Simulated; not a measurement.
```sh
dft run in.yaml --threads 2 --pin off --events-out ev --progress --plain --max-ram 4352MiB
```

```yaml
crystal:
  periodic: [false, false, false]
  atoms:
    - {symbol: C, position_ang: [-0.629806, 0.759071, -0.487601]}
    - {symbol: C, position_ang: [0.516768, -0.042155, -0.078085]}
    - {symbol: N, position_ang: [0.454326, -1.021983, 0.742479]}
    - {symbol: H, position_ang: [-1.567471, 0.449510, -0.028046]}
    - {symbol: H, position_ang: [-0.710414, 0.717775, -1.580858]}
    - {symbol: H, position_ang: [-0.420720, 1.810296, -0.253874]}
    - {symbol: H, position_ang: [1.502307, 0.185842, -0.481199]}
    - {symbol: H, position_ang: [1.278718, -1.553615, 1.000307]}
    - {symbol: H, position_ang: [-0.423707, -1.304739, 1.166877]}
basis:
  gaussian: {orbitals: def2-TZVPP}
total_charge: 1
correlation: {method: ccsd_t}
```

Work out the structure from the coordinates.

It has 9 atoms: 2 carbon, 6 hydrogen and 1 nitrogen (C₂H₆N⁺). The point group is Cs. Coordination: 1 C tetrahedral; 1 C trigonal planar; 1 N trigonal planar.

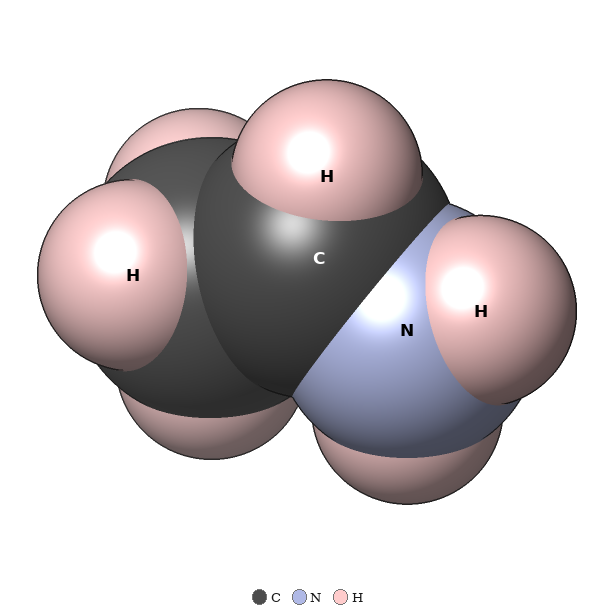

Cost: the CCSD(T)/def2-TZVPP run behind this (9 atoms in its input) needed 26 s of wall time on 2 threads of Arm Neoverse V1. The host was shared with other jobs. The program was a development build.
